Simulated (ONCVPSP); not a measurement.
**Pseudopotential generation for phosphorus: ONCV, LDA (Perdew-Wang 92)**

Aim: build the potential from the settings below, then test how well it stands in for the atom: other configurations, scattering, ghost states and the plane-wave cutoff that it needs.

Program: ONCVPSP 4.0.1.1 (patched build). Reference atom: LDA (Perdew-Wang 92), scalar-relativistic, spherical and spin-unpolarised. All values are calculated.

**1. The atom and the settings**

Typed settings, in words:

| Quantity | Value |
| --- | --- |
| element | phosphorus (P, Z = 15) |
| type | optimised norm-conserving Vanderbilt (ONCV) |
| frozen core | [Ne] |
| valence charge | 5 |
| reference configuration | 3s2 3p3 |
| partial waves | 3s: rc 1.70 bohr, ncon 4, nbas 8, qcut 3.3 1/bohr, 3 projectors, debl 0.5 Ha; 3p: rc 2.00 bohr, ncon 3, nbas 6, qcut 3.3 1/bohr, 1 projector; d scattering state at 0.07 Ha: rc 1.75 bohr, ncon 5, nbas 8, qcut 5.6 1/bohr, 2 projectors, debl 0.4 Ha |
| local potential | polynomial inside 1.20 bohr (lpopt 5, dvloc0 3 Ha) |
| core correction | Teter function, fcfact 3, rcfact 1.45 |

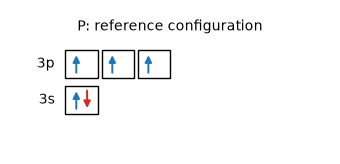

The outer shells as boxes. The arrows follow Hund's rule for the drawing; the calculation itself is spin-unpolarised.

**2. Generating the potential**

P.dat reads:

```
# ATOM AND REFERENCE CONFIGURATION
# atsym  z   nc   nv     iexc    psfile
  P 15.00    3    2  -001012      upf
#
#   n    l    f
    1    0    2.00
    2    0    2.00
    2    1    6.00
    3    0    2.00
    3    1    3.00
#
# PSEUDOPOTENTIAL AND OPTIMIZATION
# lmax
    2
#
#   l,   rc,      ep,       ncon, nbas, qcut
    0    1.70    0.00    4    8    3.30
    1    2.00    0.00    3    6    3.30
    2    1.75    0.07    5    8    5.60
#
# LOCAL POTENTIAL
# lloc, lpopt,  rc(5),   dvloc0
    4    5    1.20    3.00
#
# VANDERBILT-KLEINMAN-BYLANDER PROJECTORs
# l, nproj, debl
    0    3    0.50
    1    1    1.60
    2    2    0.40
#
# MODEL CORE CHARGE
# icmod, fcfact, rcfact
    3    3.00    1.45
#
# LOG DERIVATIVE ANALYSIS
# epsh1, epsh2, depsh
   -2.00    5.00    0.02
#
# OUTPUT GRID
# rlmax, drl
    6.00    0.01
#
# TEST CONFIGURATIONS
# ncnf
    4
# nvcnf
#   n    l    f
    2
    3    0    2.00
    3    1    2.00
#
    2
    3    0    2.00
    3    1    1.00
#
    2
    3    0    2.00
    3    1    0.00
#
    2
    3    0    1.00
    3    1    0.00
#
```

The run is started by

```sh
$ oncvpsp.x < P.dat > P.out
```

Output in P.out (without the consistency checks and plot data):

```text
ONCVPSP  (Optimized Norm-Conservinng Vanderbilt PSeudopotential)
scalar-relativistic version 4.0.1.1, modified

#   n    l    f        energy (Ha)
    1    0    2.00    -7.6293864E+01
    2    0    2.00    -6.3630301E+00
    2    1    6.00    -4.5759359E+00
    3    0    2.00    -5.1509877E-01
    3    1    3.00    -2.0567720E-01

Reference configufation results
  iterations    23
  all-electron total energy (Ha)   -3.40788524D+02

Begin loop to  construct optimized pseudo wave functions
and semi-local pseudopoentials for all angular momenta

WARNING wellstate: negative energy specified for n= 4 l=  0
WARNING scattering state with energy  0.25000000
WARNING will be used for the first projector

   Wellstate for l =  0  n =  4
     eigenvalue =   0.2500
     asymptotic potential =   0.7500
     half-point radius =  5.3224

   Wellstate for l =  0  n =  5
     eigenvalue =   0.7500
     asymptotic potential =   1.2500
     half-point radius =  6.2253

Calculating optimized projector #   1

 for l=   0

    Fraction of norm inside rc  0.451648
    Optimizing pswf for qcut=   3.31 a_B^-1,  ecut=   5.47 Ha
    Residual kinetic energy error=  1.03D-02 Ha

    Energy error per electron        Cutoff
         Ha          eV             Ha
         0.01000     0.27211        5.53
         0.00100     0.02721       40.80
         0.00010     0.00272       58.45
         0.00001     0.00027       72.45

Calculating optimized projector #   2

 for l=   0

    Fraction of norm inside rc  0.119960
    Optimizing pswf for qcut=   3.31 a_B^-1,  ecut=   5.47 Ha
    Residual kinetic energy error=  6.07D-03 Ha

    Energy error per electron        Cutoff
         Ha          eV             Ha
         0.01000     0.27211        4.68
         0.00100     0.02721       12.95
         0.00010     0.00272       47.88
         0.00001     0.00027       81.01

Calculating optimized projector #   3

 for l=   0

    Fraction of norm inside rc  0.080723
    Optimizing pswf for qcut=   3.31 a_B^-1,  ecut=   5.47 Ha
    Residual kinetic energy error=  7.40D-03 Ha

    Energy error per electron        Cutoff
         Ha          eV             Ha
         0.01000     0.27211        4.95
         0.00100     0.02721       10.07
         0.00010     0.00272       31.62
         0.00001     0.00027       77.73

Calculating optimized projector #   1

 for l=   1

    Fraction of norm inside rc  0.420578
    Optimizing pswf for qcut=   3.29 a_B^-1,  ecut=   5.42 Ha
    Residual kinetic energy error=  1.74D-04 Ha

    Energy error per electron        Cutoff
         Ha          eV             Ha
         0.01000     0.27211        3.10
         0.00100     0.02721        4.50
         0.00010     0.00272        5.79
         0.00001     0.00027       11.48

   Wellstate for l =  2  n =  3
     eigenvalue =   0.0700
     asymptotic potential =   0.5700
     half-point radius = 18.8887

   Wellstate for l =  2  n =  4
     eigenvalue =   0.4700
     asymptotic potential =   0.9700
     half-point radius =  7.3004

Calculating optimized projector #   1

 for l=   2

    Fraction of norm inside rc  0.018356
    Optimizing pswf for qcut=   5.60 a_B^-1,  ecut=  15.66 Ha
    Residual kinetic energy error=  9.93D-05 Ha

    Energy error per electron        Cutoff
         Ha          eV             Ha
         0.01000     0.27211        3.20
         0.00100     0.02721        9.51
         0.00010     0.00272       15.74
         0.00001     0.00027       55.56

Calculating optimized projector #   2

 for l=   2

    Fraction of norm inside rc  0.141957
    Optimizing pswf for qcut=   5.60 a_B^-1,  ecut=  15.66 Ha
    Residual kinetic energy error=  1.17D-03 Ha

    Energy error per electron        Cutoff
         Ha          eV             Ha
         0.01000     0.27211       10.24
         0.00100     0.02721       15.97
         0.00010     0.00272       28.77
         0.00001     0.00027       81.21

Construct Vanderbilt / Kleinmman-Bylander projectors

B matrix Hermiticity error, ll=   0
   1   2    3.1186E-05
   1   3   -4.7826E-05
   2   3    1.1844E-05

  Orthonormal projector coefficients -7.7013E+01  6.2987E+00  2.3464E+00

B matrix Hermiticity error, ll=   2
   1   2    1.9286E-06

  Orthonormal projector coefficients -2.7337E+01 -1.8103E+00

Model core correction analysis
  based on d2Exc/dn_idn_j

d2excae - all-electron derivatives

   -3.382172D-02   -2.742745D-02
   -2.742857D-02   -2.592265D-02

d2excps - pseudofunction derivatives with no core correction

   -3.875686D-02   -3.041757D-02
   -3.041976D-02   -2.781528D-02

rms 2nd derivative error    3.384734E-03

rmatch, rhocmatch    1.0471    1.1761

Teter function model core charge with specified parameters

d2excps - pseudofunction derivatives with core correction

   -3.421652D-02   -2.787811D-02
   -2.787905D-02   -2.630945D-02

rms 2nd derivative error    4.217570E-04

Pseudoatom total energy   -6.473510

Diagnostic tests using Vanderbilt-Kleinman-Bylander pseudopotentials
  1 or more projectors used as specified by nproj input data

   l    rcore       rmatch      e in        delta e   norm test  slope test

   0   1.7100854   1.7620073  -0.5150988  -0.0000032   1.0000317   1.0000500
   0   1.7100854   1.7620073   0.2500000   0.0000004   1.0001037   1.0001037
   0   1.7100854   1.7620073   0.7500000   0.0000003   1.0001343   1.0001343

   1   2.0098483   2.0708716  -0.2056772   0.0000042   1.0000043   1.0000947

   2   1.7514983   1.8046776   0.0700000   0.0000048   1.0000381   1.0000381
   2   1.7514983   1.8046776   0.4700000   0.0000059   1.0000545   1.0000545

 Testing for bound ghosts
   n   l    E NL Schr. Eq   E Basis Diag.   E Cutoff

       0                      -13.262099    118.79  WARNING - GHOST(-)
   1   0       -0.515102       -0.511919    118.79

   2   1       -0.205673       -0.200209     24.20

 Testing for highly-localized positive-energy ghosts
       l    <radius>/rc     E Basis Diag.   E Cutoff

       2        0.704524       38.575580    111.47  WARNING - GHOST(+)

Test configuration 0

   n   l     f        eae           eps        diff
   1   0  2.0000  -76.29386425
   2   0  2.0000   -6.36303011
   2   1  6.0000   -4.57593588
   3   0  2.0000   -0.51509877   -0.51510202   -3.25D-06
   3   1  3.0000   -0.20567720   -0.20567300    4.20D-06

    Total energies and differences
      AE_ref= -3.40788524D+02  AE_tst= -3.40788524D+02  dif=  0.00D+00
      PS_ref= -6.47350992D+00  PS_tst= -6.47350992D+00  dif=  4.44D-15
      PSP excitation error= -4.44D-15

Test configuration 1

   n   l     f        eae           eps        diff
   1   0  2.0000  -76.69251467
   2   0  2.0000   -6.75345393
   2   1  6.0000   -4.96718825
   3   0  2.0000   -0.85702788   -0.85671185    3.16D-04
   3   1  2.0000   -0.52553780   -0.52524379    2.94D-04

    Total energies and differences
      AE_ref= -3.40788524D+02  AE_tst= -3.40427834D+02  dif=  3.61D-01
      PS_ref= -6.47350992D+00  PS_tst= -6.11291882D+00  dif=  3.61D-01
      PSP excitation error=  9.91D-05

Test configuration 2

   n   l     f        eae           eps        diff
   1   0  2.0000  -77.18409326
   2   0  2.0000   -7.22761437
   2   1  6.0000   -5.44299769
   3   0  2.0000   -1.24992856   -1.24905592    8.73D-04
   3   1  1.0000   -0.89633635   -0.89542121    9.15D-04

    Total energies and differences
      AE_ref= -3.40788524D+02  AE_tst= -3.39720632D+02  dif=  1.07D+00
      PS_ref= -6.47350992D+00  PS_tst= -5.40625883D+00  dif=  1.07D+00
      PSP excitation error=  6.40D-04

Test configuration 3

   n   l     f        eae           eps        diff
   1   0  2.0000  -77.75925623
   2   0  2.0000   -7.77448493
   2   1  6.0000   -5.99247477
   3   0  2.0000   -1.68103356   -1.67968507    1.35D-03

    Total energies and differences
      AE_ref= -3.40788524D+02  AE_tst= -3.38622218D+02  dif=  2.17D+00
      PS_ref= -6.47350992D+00  PS_tst= -4.30906378D+00  dif=  2.16D+00
      PSP excitation error=  1.86D-03

Test configuration 4

   n   l     f        eae           eps        diff
   1   0  2.0000  -78.44714326
   2   0  2.0000   -8.42488317
   2   1  6.0000   -6.64522743
   3   0  1.0000   -2.15623890   -2.15648785   -2.49D-04

    Total energies and differences
      AE_ref= -3.40788524D+02  AE_tst= -3.36704463D+02  dif=  4.08D+00
      PS_ref= -6.47350992D+00  PS_tst= -2.39204440D+00  dif=  4.08D+00
      PSP excitation error=  2.60D-03
```

Run time: 4.4 s. Hardware: 1 thread of Neoverse-N1, shared host.

The projector energies used in the s channel were -0.515, 0.250, 0.750 Ha; the program set a typed value aside.

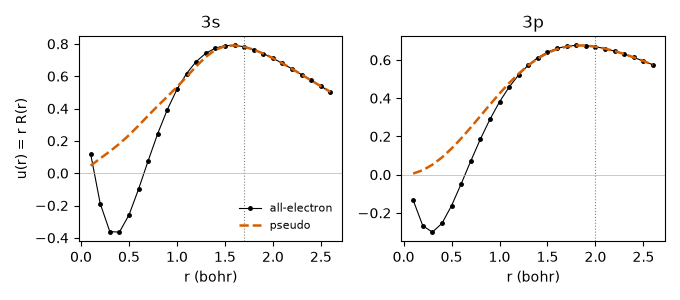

Bound waves of the atom and their pseudo partners (3s, 3p), with the matching radii dotted. The curves join 26 sampled radii.

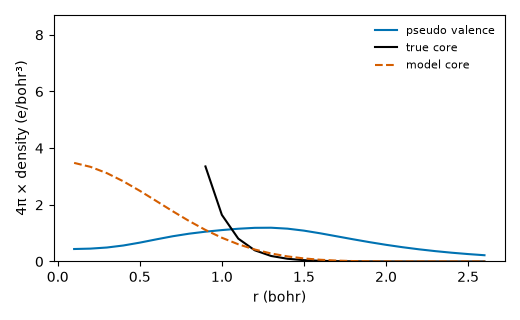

Valence density, true core and model core. The true core is left out near the nucleus, where the program caps it.

**3. Transferability, from the output's test configurations**

Excitation and ionisation energies from 3s2 3p3, with the error of the potential.

| valence configuration | charge | ΔE all-electron (eV) | error AE − PS (meV) |
| --- | --- | --- | --- |
| 3s2 3p2 | +1 | 9.815 | +2.7 |
| 3s2 3p1 | +2 | 29.059 | +17 |
| 3s2 3p0 | +3 | 58.948 | +51 |
| 3s1 3p0 | +4 | 111.133 | +71 |

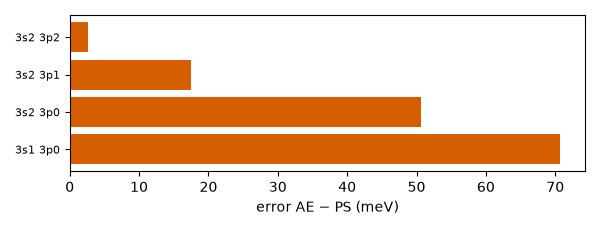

Error of the potential in each test configuration.

**4. Scattering by logarithmic derivatives**

Taken from the files of the generation run. The phase is arctan(r·R′/R) of the radial function R, unwrapped, with energies in Ha. A pole is an energy at which the radial function vanishes at the test radius. The pseudo phase is shifted by a multiple of π to meet the all-electron one at the reference energy. Levels narrower than the energy grid can be missing from the poles. The last column is the largest difference on the grid between −0.5 and +0.5 Ha.

| channel | radius (bohr) | reference (Ha) | poles AE | poles PS | window around the reference with phases within 0.05 rad (Ha) | largest difference near zero (rad) |
| --- | --- | --- | --- | --- | --- | --- |
| s | 1.73 | -0.52 | 1.45 | 1.45 | below 4.4 | 0.000 |
| p | 2.03 | -0.21 | 1.01 | 0.96 | below 1.7 | 0.004 |
| d | 1.77 | 0.07 | 2.09 | 2.09 | below 3.8 | 0.000 |

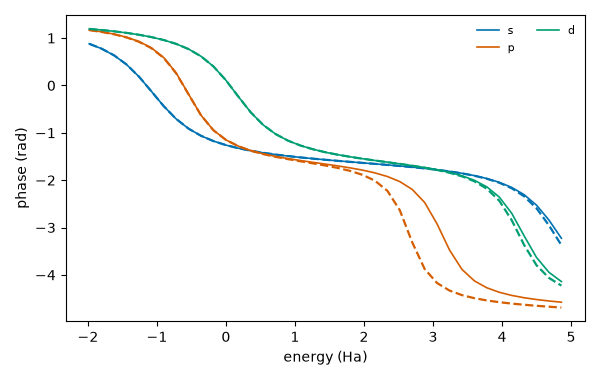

All-electron (solid) and pseudo (dashed) phases against energy.

**5. Plane-wave cutoff and ghosts**

Read off the output, the cutoffs (Ha) at which the residual kinetic energy of the hardest occupied pseudo-wave falls to 1 and 0.1 mHa per electron: 41 Ha and 58 Ha.

The program's own ghost test: GHOST(-) flagged for s at -360.9 eV; GHOST(+) flagged for d at 1049.7 eV.

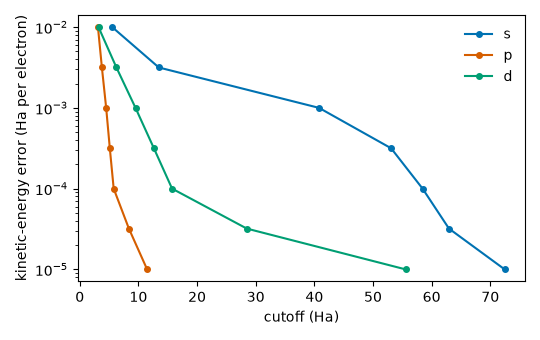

Convergence profile of the first projector's wave in each channel.

**6. Summary of results**

| quantity | value |
| --- | --- |
| cutoffs for 1 and 0.1 mHa per electron, occupied waves | 41 Ha and 58 Ha |
| bound ghosts | s at -360.88 eV |
| GHOST(+) flags | d at 1050 eV |
| largest test error (AE − PS) | +71 meV, for 3s1 3p0 |
| largest phase difference near zero energy, channels read | 0.004 rad |
| rms error of d²Exc/dn², without and with the model core | 3.38 and 0.42 mHa |
| projector energies reset by the program | s: -0.515, 0.250, 0.750 Ha |

What this shows: A bound ghost (s) makes it unfit for use: electrons can fall into a state that the atom doesn't have. The worst unpolarised test, 3s1 3p0, is off by 71 meV on 111.1 eV; by total energies transferability rates as fair. That test lies far up in energy; among those under 40 eV, nearer to bonding, the largest error is 17 meV. The potential is hard: the looser tolerance needs 41 Ha. At the looser tolerance the 3s wave is the slowest; 3p needs 4 Ha. Near zero energy the phases of the channels with partial waves agree within 0.004 rad. The program also flags highly localised states, GHOST(+) (d). All of this concerns the isolated atom, not yet a solid.
